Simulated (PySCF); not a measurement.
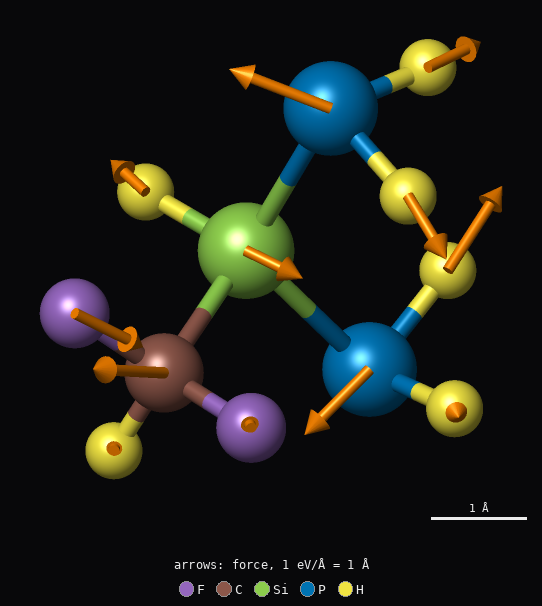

Starting geometry of CH$_{6}$F$_{2}$P$_{2}$Si with the computed forces as orange arrows. Style: ball-and-stick. Shown from a free direction.

The start comes from GFN2-xTB. Its atoms were then displaced at random by about 0.01 Å.

The calculation used PBE0-D3(BJ)/def2-SVP geometry optimisation, gas phase in PySCF. 

### Is this structure relaxed? If not, where do the atoms go?

It isn't relaxed: the largest force vector, on the C atom, is 1.36 eV/Å. The final displacements have little in common with the starting forces (cosine between the two patterns 0.14). The energy falls by 11.5 kJ/mol in 9 geometry steps. An H atom moves most after the best rigid fit: 0.30 Å. By element the largest moves are H 0.30 Å, F 0.20 Å, P 0.15 Å, C 0.08 Å, Si 0.05 Å. Near-neighbour distances that change, for instance: H–P 1.381 → 1.429 Å, C–F 1.391 → 1.357 Å, H–Si 1.461 → 1.494 Å, C–Si 1.910 → 1.929 Å. Bond angles that change, for instance: Si–P–H 95.1° → 92.1°, Si–P–H 96.2° → 93.3°, Si–C–H 116.1° → 113.9°.

The PBE0-D3(BJ)/def2-SVP geometry optimisation behind this (12 atoms in its input) took 1.9 min of wall time on one thread of Arm Neoverse N1, with a peak memory of 0.54 GiB. The host was shared with other jobs.
